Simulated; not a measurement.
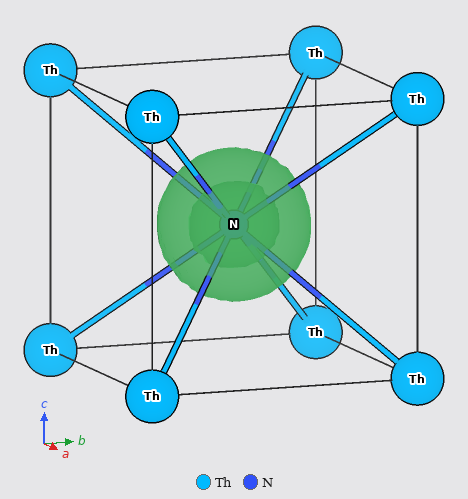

*ThN. Isosurface of the electron localisation function at 0.75 (green), seen slightly off an axis. Only the valence region is drawn (cores and ρ < 0.01 e/Å³ removed). Sticks mark near contacts.*

Space group Pm-3m; started from the CsCl prototype, which need not be the ambient phase; changed on purpose from its base cell (volume × 1.040); computed pressure about −6 GPa in this cell; computed without spin polarisation.

Computed with an electronic-structure code, DFT PBE, scalar-relativistic, plane waves, PAW.

In a PAW calculation such maps are meaningful between the atoms, not at the nuclei.

Where are the electrons localised?

Answer. The surface consists of one region wrapped around N (its valence shell), counted in one cell of 2 atoms. Any copies at cell faces, edges or corners count once.

Values along the shortest contacts:
Th–N (2.75 Å): the ELF is about 0.20 at the midpoint: no shared electron pair shows on this line.

Timing: a run of the PBE single point behind this (2 atoms in its input) needed 2 s on 2 threads of Arm Neoverse V1. The host was shared, so the time is rough. The program was a development build.
